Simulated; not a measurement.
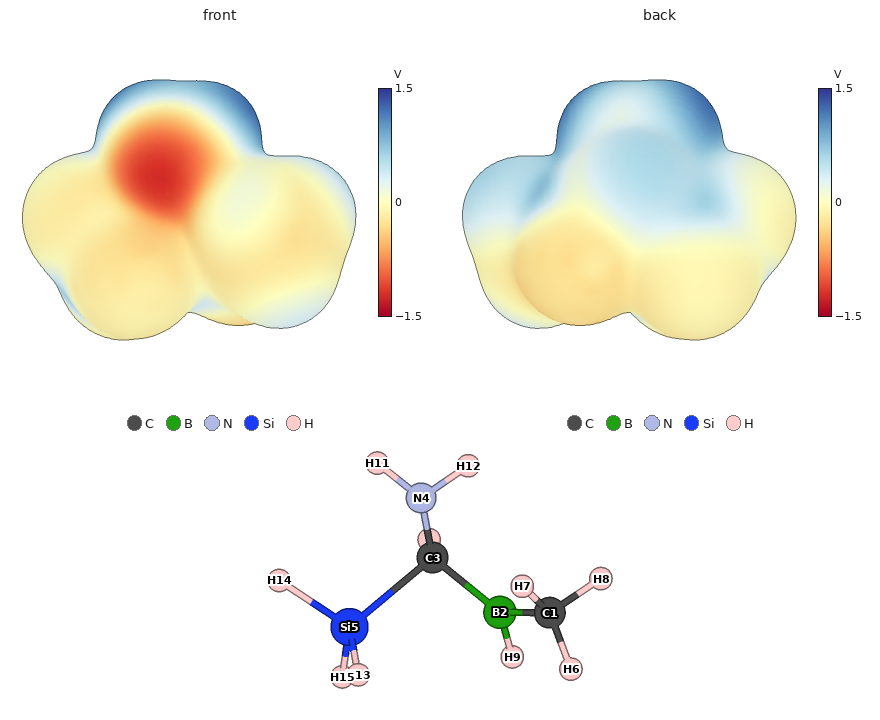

The picture shows: C$_{2}$H$_{10}$BNSi (SMILES CBC(N)[SiH3]). The electrostatic potential painted on the density surface at 0.001 e/bohr³, seen from the front and from behind; the colour scale runs from red (negative) to blue (positive). The bare structure is drawn below in the same view.

Geometry: PBE0-D4/def2-TZVP.

The calculation used RKS PBE0-D4/def2-TZVPP.

```yaml
atoms:
  - { symbol: C, position_ang: [-1.4176, 0.6719, 1.3308] }
  - { symbol: B, position_ang: [-0.8768, 0.6477, -0.1303] }
  - { symbol: C, position_ang: [0.0077, -0.4836, -0.6864] }
  - { symbol: N, position_ang: [0.2119, -1.6512, 0.1524] }
  - { symbol: Si, position_ang: [1.6862, 0.4252, -0.7824] }
  - { symbol: H, position_ang: [-1.5094, 1.6779, 1.7461] }
  - { symbol: H, position_ang: [-0.8545, 0.0356, 2.0171] }
  - { symbol: H, position_ang: [-2.4435, 0.2732, 1.2960] }
  - { symbol: H, position_ang: [-1.1275, 1.5497, -0.8865] }
  - { symbol: H, position_ang: [-0.2391, -0.6841, -1.7431] }
  - { symbol: H, position_ang: [0.7688, -2.3616, -0.3017] }
  - { symbol: H, position_ang: [-0.6603, -2.0681, 0.4474] }
  - { symbol: H, position_ang: [1.9877, 1.1403, 0.4852] }
  - { symbol: H, position_ang: [2.7306, -0.6120, -1.0016] }
  - { symbol: H, position_ang: [1.7138, 1.3885, -1.9136] }
```

Which sites attract a positive test charge, and which a negative one?

A positive charge is drawn to the negative regions and a negative charge to the positive ones. The most negative region (about −1.2 V, or −28 kcal/mol for a unit charge) lies over N4, the most positive (about +1.2 V, or +28 kcal/mol for a unit charge) over H11 and H12. N4 is a likely acceptor of a hydrogen bond.

Time and hardware: the PBE0-D4/def2-TZVPP single point behind this (15 atoms in its input) needed 3.6 s (wall time) on 4 threads of Arm Neoverse V2. The command was `dft run in.yaml --threads 4 --pin off --events-out ev --progress --plain --max-ram 10444MiB`. The host was shared, so the time is rough. The program was a development build.
